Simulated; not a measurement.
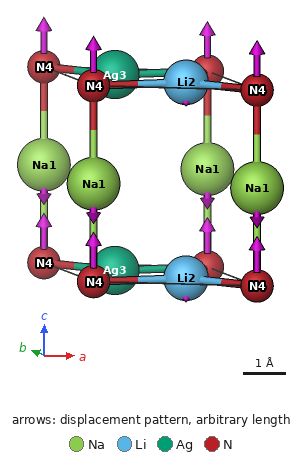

Phonons of solid NaLiAgN (a generated structure), space group P-6m2 (No. 187), at the zone centre. The optical levels lie at 29i, 30 (×2), 100 (×2), 242, 379, 427 (×2) cm⁻¹. One mode is drawn. The purple arrows give the relative displacements of the atoms. A ball-and-stick model of the cell of the calculation, seen slightly off an axis.

These are results of DFT PBE, scalar-relativistic, plane waves, PAW, not measurements. (plane-wave cutoff 420 eV; k-point mesh 12 × 12 × 10; occupations fermi dirac; smearing width 0.15 eV; no spin polarisation)

The frequencies depend somewhat on the k-mesh and the smearing.

### To which level does it belong?

The level at 379 cm⁻¹. This is the A₂″ mode, optical level 5 of 6, counted from below (1 lower level is imaginary, so the structure is unstable), infrared-active by symmetry. The Ag atoms hardly move; the N sublattice moves against the Na and Li sublattices, along c; it stretches the N–Na bonds (2.39 Å); the kinetic energy is shared as N 68 %, Na 31 %, Li 1 %. The crystal is a metal, so free carriers screen the infrared response.

Timing: the PBE phonon run behind this took 3 min of wall time on one thread (processor not recorded). The program was a development build.
